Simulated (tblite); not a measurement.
**Run report: CH$_{3}$ISSi (charge +1), energy and gradient calculation**

- system: CH$_{3}$ISSi, charge +1, multiplicity 2
- method: GFN1-xTB, R-SCC (tblite 0.8.0)

The geometry is that of the parent species in another charge or spin state. The geometry comes from this level: GFN2-xTB.

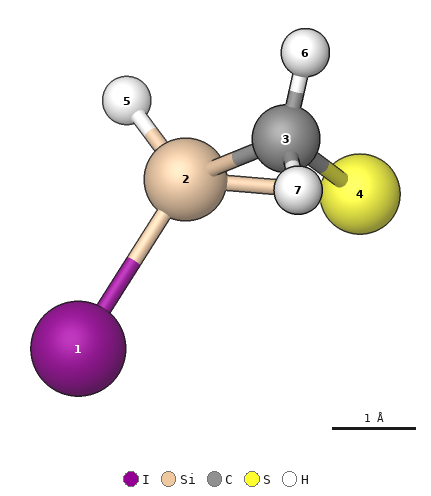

The structure as given in the input (ball-and-stick view, seen at a tilt; atoms are numbered from 1 in the order of the input).

### The input (run.py)
```python
import json
import numpy as np
from tblite.interface import Calculator

symbols = ["I", "Si", "C", "S", "H", "H", "H"]
numbers = np.array([53, 14, 6, 16, 1, 1, 1])
positions = np.array([  # bohr
    [-5.387004, 0.161685, -0.232399],
    [-0.887604, 0.489023, -1.298865],
    [1.393579, -0.159285, 1.305442],
    [1.354272, -2.820341, -1.017863],
    [-0.410278, 2.287457, -3.280791],
    [3.205542, 0.777698, 1.374511],
    [0.731494, -0.736218, 3.149984],
])

calc = Calculator("GFN1-xTB", numbers, positions, charge=1, uhf=1)
calc.set("verbosity", 0)
calc.set("accuracy", 0.1)
res = calc.singlepoint()

print(f"E(total): {res.get('energy') * 2625.4996:.8f} kJ/mol")
eps = np.atleast_2d(res.get("orbital-energies")) * 27.211386
occ = np.atleast_2d(res.get("orbital-occupations"))
filled = occ.sum(axis=0) if eps.shape[0] == 1 else occ[0]
homo = np.nonzero(filled > 0.5)[0].max()
print(f"HOMO {eps[0, homo]:.4f} eV")
if homo + 1 < eps.shape[1]:
    print(f"LUMO {eps[0, homo + 1]:.4f} eV, gap {eps[0, homo + 1] - eps[0, homo]:.4f} eV")
mu = res.get("dipole") * 2.541746
print(f"dipole: {np.linalg.norm(mu):.4f} D, components " + " ".join(f"{c:.4f}" for c in mu))
q = res.get("charges")
g = res.get("gradient")
print("atom     charge      dE/dx        dE/dy        dE/dz   (Eh/bohr)")
for i, s in enumerate(symbols):
    print(f"{s:<2}{i + 1:<3} {q[i]:9.4f} {g[i, 0]:12.7f} {g[i, 1]:12.7f} {g[i, 2]:12.7f}")
print(f"gradient norm {np.linalg.norm(g):.6f} Eh/bohr")
out = {k: np.asarray(res.get(k)).tolist() for k in ("energy", "gradient", "charges", "dipole", "orbital-energies", "orbital-occupations")}
out.update(symbols=symbols, positions=(positions * 0.529177210903).tolist())
json.dump(out, open("results.json", "w"))
```

Hardware: 1 thread of Intel Xeon @ 2.50GHz (Skylake/Cascade Lake), 189 GiB of memory available, shared host.

Command:
```bash
python run.py
```

### The program's output
```
E(total): -33548.15580869 kJ/mol
HOMO -17.0241 eV
LUMO -11.7235 eV, gap 5.3006 eV
dipole: 1.9760 D, components -1.5757 0.8626 -0.8231
atom     charge      dE/dx        dE/dy        dE/dz   (Eh/bohr)
I 1      0.1851   -0.0122067   -0.0001573    0.0031479
Si2      0.4941    0.0279290    0.0009924    0.0171011
C 3      0.0291   -0.0151746    0.0204937   -0.0076002
S 4      0.0403    0.0064550   -0.0144746   -0.0069530
H 5      0.0326   -0.0035504   -0.0002692   -0.0005004
H 6      0.1189   -0.0025113   -0.0071552    0.0004661
H 7      0.0999   -0.0009410    0.0005702   -0.0056615
gradient norm 0.048413 Eh/bohr
```

### Key numbers

- outcome: converged
- total energy: −12.777818 hartree
- basis functions: 37
- largest force: 1.685 eV/Å
- peak memory: 0.068 GiB

### Notes

Also noted for this run: no spin polarisation.

The tblite run behind this (7 atoms in its input) needed 0.35 s (wall time) on one thread of Intel Xeon at 2.5 GHz (Skylake/Cascade Lake). The machine was shared with other jobs.
